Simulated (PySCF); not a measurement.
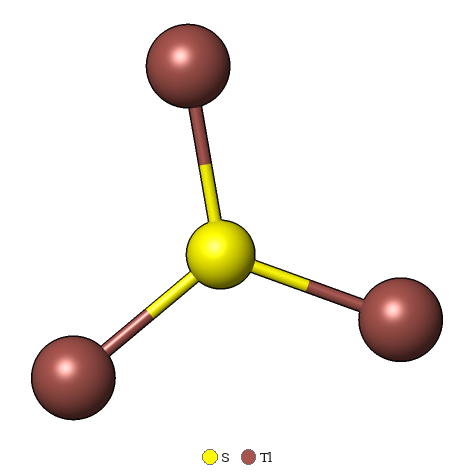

Charge +1, singlet. The computed structure is the end point of a PBE0/def2-SVP with core potentials optimisation. Level of theory: RKS-based PBE0, S def2-SVP, Tl def2-SVP with ECP60; scalar-relativistic core potentials; density fitting (PySCF 2.14.0).

Predict the main results.

The species is Tl₃S⁺.
- HOMO energy (Kohn–Sham orbital): −10.14 eV
- LUMO energy (Kohn–Sham orbital): −5.29 eV
- HOMO–LUMO gap: 4.86 eV
- mean static polarisability: 140.1 bohr³
- harmonic zero-point energy: 4.2 kJ/mol

The run warned: a mode under 25 cm-1 is near the numerical noise.

Its softest mode lies under 30 cm⁻¹, so another, bent or twisted shape can't be ruled out.

Cost: the PySCF run behind this (4 atoms in its input) took 47 s on 2 threads of Arm Neoverse N1. The host was shared with other jobs.
